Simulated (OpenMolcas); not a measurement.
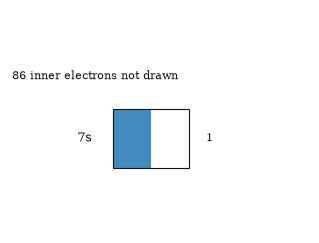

The outer shells of the leading configuration of the lowest level: a box for each of the 2l + 1 orbitals, shaded by the share of the shell that is filled, with the electron count at the right.

Multiconfigurational calculation, with input and output: Fr

System: Fr.
Method: state-averaged SS-CASPT2, IPEA shift 0.15, closed shells 6s 6p correlated, active space 1 electron in the shells 7s 7p 8s 8p, basis ANO-RCC-VTZP, DKH2 scalar Hamiltonian, spin-orbit coupling by RASSI with atomic mean-field integrals (OpenMolcas).

### Input file
```
&GATEWAY
Coord
1

Fr 0.0 0.0 0.0
Basis=ANO-RCC-VTZP
Group=XYZ
NoMove
AngMom=0.0 0.0 0.0
AMFI
&SEWARD
&RASSCF
FileOrb=start.orb
Symmetry=1
Spin=2
nActEl=1 0 0
Inactive=21 22
Ras2=1 3
CIRoot=1 1 1
SDav=1
CIMx=300
Iter=120 100
PrWF=0.3
OrbListing=Nothing
MaxOrb=0
Atom
>>> COPY $Project.JobIph JOBPRE
&RASSCF
FileOrb=start.orb
Symmetry=1
Spin=2
nActEl=1 0 0
Inactive=21 22
Ras2=2 6
CIRoot=1 1 1
SDav=2
CIMx=300
Iter=120 100
PrWF=0.3
OrbListing=Nothing
MaxOrb=0
Atom
>>> COPY $Project.JobIph JOB001
&RASSCF
FileOrb=start.orb
Symmetry=2
Spin=2
nActEl=1 0 0
Inactive=21 22
Ras2=2 6
CIRoot=3 3 1
SDav=6
CIMx=300
Iter=120 100
PrWF=0.3
OrbListing=Nothing
MaxOrb=0
Atom
>>> COPY $Project.JobIph JOB002
&RASSI
NrOfJobIphs=2 1 3
1
1 2 3
IphNames
JOB001
JOB002
EJob
SpinOrbit
DIPRint=1.0
SOCoupling=1000.0
Subsets=2
MEES
Property=10
'ANGMOM' 1 'ANGMOM' 2 'ANGMOM' 3 'MLTPL  1' 1 'MLTPL  1' 2 'MLTPL  1' 3
'AMFI' 1 'AMFI' 2 'AMFI' 3 'MLTPL  2' 6
SOProperty=3
'ANGMOM' 1 'ANGMOM' 2 'ANGMOM' 3
>>> COPY JOB001 $Project.JobIph
&CASPT2
Multistate=1 1
Frozen=20 19
IPEA=0.15
MaxIter=60
WThr=0.0 0.3 0.05
PrWF=0.5
NoMix
>>> COPY JOB002 $Project.JobIph
&CASPT2
Multistate=3 1 2 3
Frozen=20 19
IPEA=0.15
MaxIter=60
WThr=0.0 0.3 0.05
PrWF=0.5
NoMix
```

The file start.orb holds starting orbitals from an earlier step. A driver script formed the levels outside the program, from RASSI's spin-orbit matrix and the CASPT2 energies (for multi-state variants, the effective Hamiltonian), averaged over the components of each term or state. The log and the time are those of the CASPT2 step.

Hardware: 1 CPU thread, shared host.

Run as:
```bash
OMP_NUM_THREADS=1 MOLCAS_MEM=2252 MOLCAS_PROJECT=a pymolcas a.inp > a.log  # once for each step of the input, in one work folder
```

### Log (extracts)
```
--- CASPT2 ---
Orbital specifications:
      -----------------------

      Symmetry species                           1   2
                                                ag  au
      Frozen orbitals                           20  19
      Inactive orbitals                          1   3
      Active orbitals                            2   6
      Secondary orbitals                        29  17
      Deleted orbitals                           0   0
      Number of basis functions                 52  45
Type of calculation                        SS-CASPT2
      Fock operator                              state-specific
      IPEA shift                                 0.15
      Real shift                                 0.00
      Imaginary shift                            0.00
      The input orbitals will be transformed to quasi-canonical
Reference energy:      -24233.1559492307
      E2 (Non-variational):      -0.1505313506
      E2 (Variational):          -0.1505313490
      Total energy:          -24233.3064805797
      Residual norm:              0.0000006962
      Reference weight:           0.94342
      Contributions to the CASPT2 correlation energy
      Active & Virtual Only:         -0.0000000000
      One Inactive Excited:          -0.0129680128
      Two Inactive Excited:          -0.1375633378
::    CASPT2 Root  1     Total energy: -24233.30648058
--- CASPT2 ---
Orbital specifications:
      -----------------------

      Symmetry species                           1   2
                                                ag  au
      Frozen orbitals                           20  19
      Inactive orbitals                          1   3
      Active orbitals                            2   6
      Secondary orbitals                        29  17
      Deleted orbitals                           0   0
      Number of basis functions                 52  45
Type of calculation                        MS-CASPT2
      Fock operator                              state-specific
      IPEA shift                                 0.15
      Real shift                                 0.00
      Imaginary shift                            0.00
      The input orbitals will be transformed to quasi-canonical
Reference energy:      -24233.1069913470
      E2 (Non-variational):      -0.1419242634
      E2 (Variational):          -0.1419242626
      Total energy:          -24233.2489156096
      Residual norm:              0.0000005001
      Reference weight:           0.94855
      Contributions to the CASPT2 correlation energy
      Active & Virtual Only:          0.0000000000
      One Inactive Excited:          -0.0042358924
      Two Inactive Excited:          -0.1376883710
Reference energy:      -24233.1069913470
      E2 (Non-variational):      -0.1419242634
      E2 (Variational):          -0.1419242626
      Total energy:          -24233.2489156096
      Residual norm:              0.0000005001
      Reference weight:           0.94855
      Contributions to the CASPT2 correlation energy
      Active & Virtual Only:          0.0000000000
      One Inactive Excited:          -0.0042358924
      Two Inactive Excited:          -0.1376883710
::    CASPT2 Root  1     Total energy: -24233.24891561
::    CASPT2 Root  2     Total energy: -24233.24891561
::    CASPT2 Root  3     Total energy: -24233.24891561
::    MS-CASPT2 Root  1     Total energy: -24233.24891561
::    MS-CASPT2 Root  2     Total energy: -24233.24891561
::    MS-CASPT2 Root  3     Total energy: -24233.24891561
```

### Spin-orbit levels, grouped by J and assigned

| Configuration | Level | E (cm⁻¹) | LS purity (%) | Landé g |
| --- | --- | --- | --- | --- |
| 7s | ²S₁/₂ | 0 | 100 | 2.002 |
| 7p | ²P°₁/₂ | 12,050 | 100 | 0.666 |
| 7p | ²P°₃/₂ | 12,920 | 100 | 1.334 |

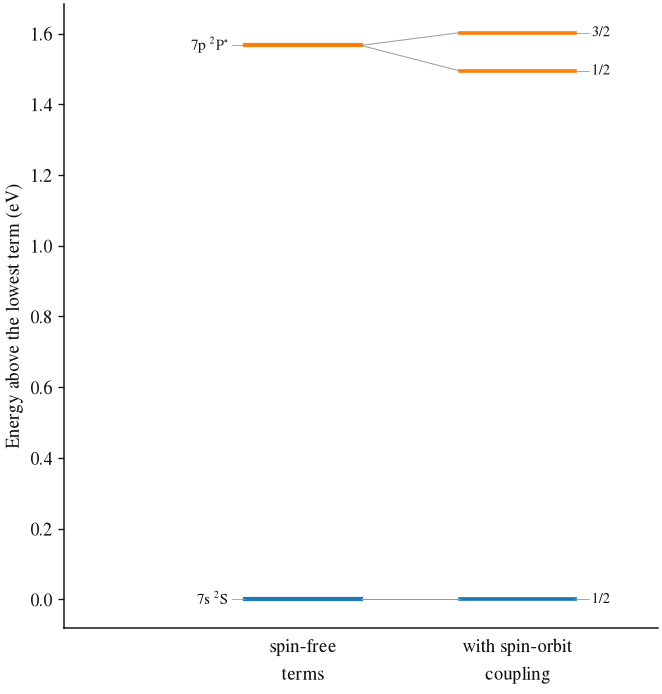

Terms of the Fr atom without and with spin-orbit coupling; numbers at the right are J. 7s ²S (at 0) gives the one level J = 1/2; 7p ²P° (at 1.57 eV) splits over 0.108 eV into J = 1/2, 3/2 from the bottom up (normal). The ground level lies 0 below the lowest term.

### Results in brief

| quantity | value |
| --- | --- |
| outcome | converged |
| lowest level | 7s ²S₁/₂ |
| first excited level | 7p ²P°₁/₂, 12,053 cm⁻¹ (measured: 12,237) |
| energy of the lowest spin-free term | −24233.30648 hartree |
| energy of the lowest spin-orbit level | −24233.30648 hartree |
| CASPT2 correlation energy | −0.1505 hartree |
| largest spread among components of a term | 0.0 cm⁻¹ |
| lowest reference weight | 0.943 |
| wall time | 2 s |

### Notes

The run is of multi-state type; this report uses its single-state energies. Caveats: extra active shells serve correlation only, their own levels not computed.
